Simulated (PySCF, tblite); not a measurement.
# 1,1-difluoroprop-1-ene (C3H4F2): isotopologues and vibrational averages

Aim: rotational constants, zero-point energies and shieldings of isotopologues of 1,1-difluoroprop-1-ene (C3H4F2) (`CC=C(F)F`).

Programs: PySCF 2.14.0 with density-fitted response routines of our own, and tblite 0.8.0. All values are computed, except where a source is named. Atoms count from 0 throughout.

### Step 1. The molecule as given

9 atoms, charge 0, multiplicity 1; geometry from: force field or distance geometry start.

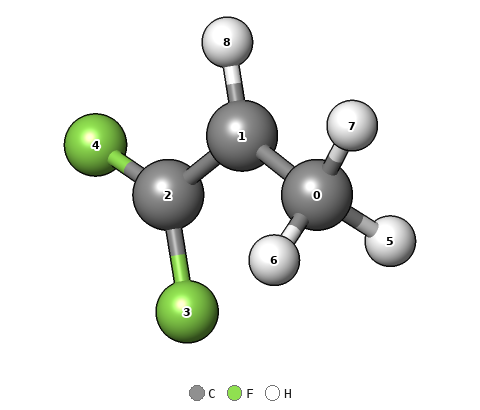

The starting geometry (carbon grey, fluorine green, hydrogen white), atoms numbered.

### Step 2. GFN2-xTB relaxation, lowest of a short conformer search

What the job is given:

```
{"job": {"xc": "GFN2-xTB", "basis": "xTB", "kind": "relax"}, "charge": 0, "multiplicity": 1}
C     -0.185900     0.059300    -1.132300
C      0.307200     0.453300     0.171200
C      0.123000    -0.332900     1.298100
F     -0.692800    -1.400100     1.018700
F      0.562100    -0.026900     2.550500
H     -1.353700     0.142200    -1.128000
H      0.067200    -0.958600    -1.427300
H      0.267300     0.782400    -1.837600
H      0.960000     1.305300     0.386100
```

On the command line:

```
$ OMP_NUM_THREADS=1 python ens_run.py task.json out
```

One launch serves the whole session.

What it wrote:

```text
step      E/eV     max force
  0    -486.40728    4.859
  1    -486.72390    3.005
  2    -486.87316    1.211
  3    -486.96480    1.070
  4    -487.02089    0.536
  5    -487.03591    0.373
  6    -487.04707    0.401
  7    -487.05155    0.266
  8    -487.05365    0.149
  9    -487.05511    0.112
 10    -487.05622    0.113
 11    -487.05688    0.083
 12    -487.05741    0.071
 13    -487.05818    0.110
 14    -487.05929    0.165
 15    -487.06047    0.142
 16    -487.06135    0.096
 17    -487.06192    0.065
 18    -487.06234    0.082
 19    -487.06261    0.058
 20    -487.06272    0.028
 21    -487.06276    0.026
 22    -487.06281    0.032
 23    -487.06286    0.034
 24    -487.06292    0.018
 25    -487.06296    0.017
 26    -487.06299    0.025
 27    -487.06304    0.035
 28    -487.06310    0.031
 29    -487.06318    0.032
 30    -487.06331    0.037
 31    -487.06362    0.096
 32    -487.06477    0.250
 33    -487.04905    0.914
 34    -487.06612    0.315
 35    -487.06757    0.338
 36    -487.05087    0.491
 37    -487.06898    0.278
 38    -487.07282    0.470
 39    -487.07698    0.244
 40    -487.08361    0.119
 41    -487.08669    0.440
 42    -487.09034    0.295
 43    -487.09208    0.266
 44    -487.09372    0.430
 45    -487.09789    0.181
 46    -487.10004    0.126
 47    -487.10409    0.182
 48    -487.10577    0.128
 49    -487.10855    0.116
 50    -487.11015    0.097
 51    -487.11043    0.059
 52    -487.11082    0.043
 53    -487.11092    0.034
 54    -487.11104    0.016
 55    -487.11107    0.013
 56    -487.11108    0.011
 57    -487.11110    0.014
 58    -487.11112    0.018
 59    -487.11114    0.013
 60    -487.11114    0.007
 61    -487.11115    0.005
 62    -487.11115    0.004
 63    -487.11116    0.005
 64    -487.11116    0.005
 65    -487.11116    0.005
 66    -487.11116    0.003
```

Relaxing gained 0.704 eV and moved the atoms by 0.46 Å on average (rms).

### Step 3. Tight optimisation and Hessian

What the job is given:

```
{"job": {"xc": "PBE0", "basis": "pcSseg-1", "grid": 2, "temperatures": [298.15, 1000], "kind": "geom"}, "charge": 0, "multiplicity": 1}
C     -0.223565     0.113436    -1.153808
C      0.178440     0.467675     0.237473
C      0.191497    -0.385431     1.239763
F     -0.143995    -1.671678     1.172348
F      0.546242    -0.086148     2.487946
H     -1.070643     0.724579    -1.461505
H     -0.498219    -0.935157    -1.224347
H      0.598069     0.312977    -1.839997
H      0.476420     1.483723     0.441407
```

What it wrote:

```text
step   0  E = -8599.4824981 eV  max force = 0.65984
step   1  E = -8599.4984705 eV  max force = 0.12370
step   2  E = -8599.4987939 eV  max force = 0.01766
step   3  E = -8599.4988020 eV  max force = 0.00259
step   4  E = -8599.4988024 eV  max force = 0.00030
step   5  E = -8599.4988024 eV  max force = 0.00030
step   6  E = -8599.4988024 eV  max force = 0.00024
harmonic wavenumbers (cm-1): 142.8 233.5 252.8 504.0 593.3 623.9 828.3 867.4 1032.9 1058.6 1142.4 1269.6 1360.2 1420.5 1476.0 1485.5 1840.7 3049.2 3113.2 3154.6 3218.8
```

Run time: 5.2 min. Hardware: 1 thread of Intel Xeon Platinum 8488C, shared host; peak memory 0.59 GiB.

### Step 4. Displacements along the modes, parent

What the job is given:

```
{"job": {"xc": "PBE0", "basis": "pcSseg-1", "grid": 2, "temperatures": [298.15, 1000], "kind": "vib", "mass_numbers": [12, 12, 12, 19, 19, 1, 1, 1, 1]}, "charge": 0, "multiplicity": 1}
C     -0.223243     0.115488    -1.152749
C      0.177076     0.465117     0.240324
C      0.194220    -0.383985     1.248898
F     -0.137788    -1.660640     1.176932
F      0.546824    -0.083676     2.484251
H     -1.076476     0.722168    -1.479653
H     -0.504829    -0.937521    -1.238708
H      0.596724     0.305463    -1.855970
H      0.481737     1.481560     0.475959
```

What it wrote:

```text
mode    cm-1    km/mol   phi_rrr   E(+)/cm-1  E(-)/cm-1
  1    142.78     0.03       3.5      86.67      85.30
  2    233.55     1.67     -39.0      41.20      43.59
  3    252.83     1.06      -0.8      46.23      45.90
  4    503.95     7.11      -4.1      90.60      90.87
  5    593.34     0.42     -20.4     106.17     107.54
  6    623.94     1.79       1.5     112.50     112.23
  7    828.34    47.36      -1.6     153.46     153.33
  8    867.36    12.66      76.2     159.11     153.47
  9   1032.93    85.22     -57.0     184.18     188.27
 10   1058.63     0.32       0.4     191.25     191.01
 11   1142.37    10.17     178.7     212.21     199.48
 12   1269.56   142.24    -177.2     222.58     235.16
 13   1360.24   138.86     -74.5     242.42     247.65
 14   1420.53    15.62      91.4     259.23     252.62
 15   1476.02    12.06       0.5     265.76     265.73
 16   1485.54     3.05     -59.5     265.26     269.60
 17   1840.66   235.15     367.4     345.02     318.63
 18   3049.22    21.35   -1099.6     511.19     590.27
 19   3113.24     9.93       2.4     563.48     563.34
 20   3154.58     5.60    1347.3     620.14     523.33
 21   3218.80     4.90    1916.2     653.56     516.03
```

Run time: 6.8 min. Hardware: 1 thread of Intel Xeon Platinum 8488C, shared host; peak memory 0.58 GiB.

### Step 5. Displacements along the modes, 2H at atom 8

Changed since step 4:

```diff
@@ -1,2 +1,2 @@
-{"job": {"xc": "PBE0", "basis": "pcSseg-1", "grid": 2, "temperatures": [298.15, 1000], "kind": "vib", "mass_numbers": [12, 12, 12, 19, 19, 1, 1, 1, 1]}, "charge": 0, "multiplicity": 1}
+{"job": {"xc": "PBE0", "basis": "pcSseg-1", "grid": 2, "temperatures": [298.15, 1000], "kind": "vib", "mass_numbers": [12, 12, 12, 19, 19, 1, 1, 1, 2]}, "charge": 0, "multiplicity": 1}
 C     -0.223243     0.115488    -1.152749
```

What it wrote:

```text
mode    cm-1    km/mol   phi_rrr   E(+)/cm-1  E(-)/cm-1
  1    142.70     0.03       3.5      87.09      85.71
  2    232.10     1.63      38.3      43.30      40.96
  3    246.47     0.85      -0.8      45.01      44.69
  4    496.35     7.69      -0.4      89.37      89.37
  5    575.18     3.12      -0.1     104.21     104.40
  6    587.83     0.25     -21.5     105.14     106.59
  7    681.83    30.68      -1.1     123.27     123.27
  8    834.07     7.03     -36.7     149.23     151.89
  9    869.41    28.54      94.5     160.04     153.09
 10   1053.53     0.06      -0.3     190.18     190.37
 11   1112.12     9.02      90.7     203.65     197.29
 12   1197.21   118.24      16.6     216.26     214.96
 13   1324.51   233.09     -44.1     237.10     240.26
 14   1413.58     2.98     115.6     258.91     250.61
 15   1475.84    11.48       0.5     265.73     265.70
 16   1484.16     5.31     -63.0     264.89     269.49
 17   1827.39   230.40     346.9     341.87     316.93
 18   2379.20    10.70    1191.8     473.93     388.31
 19   3049.22    21.20    1099.4     590.27     511.20
 20   3113.24     9.96      -2.4     563.34     563.48
 21   3155.30     5.16    1364.1     620.96     522.93
```

Wall time 5.7 min (1 thread of Intel Xeon Platinum 8488C, shared host); peak memory 0.58 GiB.

### Step 6. Displacements along the modes, 2H at atom 5

Changed since step 5:

```diff
@@ -1,2 +1,2 @@
-{"job": {"xc": "PBE0", "basis": "pcSseg-1", "grid": 2, "temperatures": [298.15, 1000], "kind": "vib", "mass_numbers": [12, 12, 12, 19, 19, 1, 1, 1, 2]}, "charge": 0, "multiplicity": 1}
+{"job": {"xc": "PBE0", "basis": "pcSseg-1", "grid": 2, "temperatures": [298.15, 1000], "kind": "vib", "mass_numbers": [12, 12, 12, 19, 19, 2, 1, 1, 1]}, "charge": 0, "multiplicity": 1}
 C     -0.223243     0.115488    -1.152749
```

What it wrote:

```text
mode    cm-1    km/mol   phi_rrr   E(+)/cm-1  E(-)/cm-1
  1    125.44     0.02      -6.9      64.51      65.94
  2    229.30     1.64     -36.3      40.52      42.78
  3    243.95     0.94      -1.3      44.55      44.28
  4    500.73     6.90       3.4      90.26      90.05
  5    590.47     0.38     -18.5     105.71     106.97
  6    623.11     1.94      -0.7     112.11     112.31
  7    773.30    14.05     -26.8     139.02     140.86
  8    840.41    29.83     -23.7     151.72     153.71
  9    947.09    27.51      17.1     171.23     170.15
 10   1017.10    71.06     -50.7     181.42     185.18
 11   1134.12    10.87    -173.9     198.13     210.53
 12   1242.97    76.60     -99.6     220.51     227.62
 13   1303.25    17.50      48.2     236.92     233.41
 14   1316.20   105.00      35.0     238.36     235.93
 15   1382.69   102.72     -66.3     246.78     251.41
 16   1462.93     6.75      72.7     266.10     260.90
 17   1839.13   234.76     369.4     344.83     318.28
 18   2265.95     7.91   -1227.4     366.89     455.01
 19   3078.62    15.52    1566.2     614.32     501.81
 20   3149.78     5.35   -1290.7     524.58     617.32
 21   3218.68     5.25    1923.8     653.85     515.76
```

Wall time 5.8 min (1 thread of Intel Xeon Platinum 8488C, shared host); peak memory 0.57 GiB.

### Step 7. Vibrational averages by isotopologue

What the job is given:

```
{"job": {"xc": "PBE0", "basis": "pcSseg-1", "grid": 2, "temperatures": [298.15, 1000], "kind": "iso"}, "charge": 0, "multiplicity": 1}
C     -0.223243     0.115488    -1.152749
C      0.177076     0.465117     0.240324
C      0.194220    -0.383985     1.248898
F     -0.137788    -1.660640     1.176932
F      0.546824    -0.083676     2.484251
H     -1.076476     0.722168    -1.479653
H     -0.504829    -0.937521    -1.238708
H      0.596724     0.305463    -1.855970
H      0.481737     1.481560     0.475959
```

What it wrote:

```text
parent
  Be/MHz 10189.211 3749.473 2788.346
  B0/MHz 10133.564 3730.076 2771.674
  ZPE/cm-1 14334.2
  <sigma>(0 K)/ppm 171.698 104.151 16.021 258.174 252.975 29.146 28.931 29.148 26.833
2H at atom 8
  Be/MHz 9584.477 3732.987 2732.198
  B0/MHz 9531.251 3712.941 2715.498
  ZPE/cm-1 13625.6
  <sigma>(0 K)/ppm 171.819 104.480 16.024 258.433 253.219 29.151 28.937 29.153 26.932
2H at atom 5
  Be/MHz 10025.86 3536.722 2678.17
  B0/MHz 9971.953 3518.591 2662.13
  ZPE/cm-1 13642.6
  <sigma>(0 K)/ppm 172.011 104.225 15.997 258.234 252.916 29.282 28.953 29.165 26.839
```

Rotational constants (MHz) at equilibrium and in the ground state:

```
isotopologue                       Be                       B0  zero-point change (cm⁻¹)
      parent  10189.2, 3749.5, 2788.3  10133.6, 3730.1, 2771.7                       0.0
2H at atom 8   9584.5, 3733.0, 2732.2   9531.3, 3712.9, 2715.5                    -708.6
2H at atom 5  10025.9, 3536.7, 2678.2   9972.0, 3518.6, 2662.1                    -691.6
```

Shieldings of the first species (ppm): at equilibrium, the vibrational parts at 0 K, and the averages:

```
atom  equilibrium  anharmonic  harmonic     0 K  298.15 K  1000 K
  C0       175.67        1.22     -5.19  171.70    171.58  170.96
  C1       107.96       -0.85     -2.96  104.15    104.23  103.04
  C2        18.15       -1.17     -0.96   16.02     15.71   13.56
  F3       266.20       -2.21     -5.82  258.17    255.93  244.45
  F4       260.52       -2.01     -5.54  252.97    252.07  245.18
  H5        29.82        0.24     -0.91   29.15     29.11   28.88
  H6        29.60        0.22     -0.89   28.93     28.89   28.65
  H7        29.82        0.24     -0.91   29.15     29.12   28.90
  H8        27.36       -0.10     -0.43   26.83     26.82   26.62
```

Isotope effects on the shieldings at 0 K (ppb; positive means more shielded):

```
atom  2H at atom 8  2H at atom 5
  C0           121           312
  C1           328            74
  C2             4           -23
  F3           259            60
  F4           244           -59
  H5             5           136
  H6             6            22
  H7             6            18
  H8            99             7
```

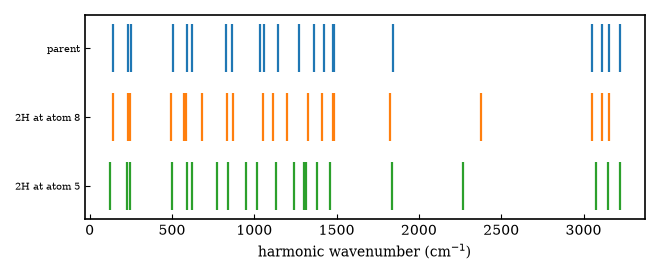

Harmonic wavenumbers of each isotopologue.

### Step 8. Summary of results

| quantity | value |
| --- | --- |
| point group | Cs |
| B0 of the first species | 10133.6, 3730.1, 2771.7 MHz |
| zero-point energy | 14334 cm⁻¹ |
| zero-point change of σ(F3) | -8.03 ppm |

In words: Zero-point motion changes the shielding of F3 most, by -8.03 ppm. The largest secondary isotope effect is 328 ppb on C1, 1 bond from the change (2H at atom 8). The job flags a low mode; perturbation theory is less sure for low modes. Internal rotors are held in one well.
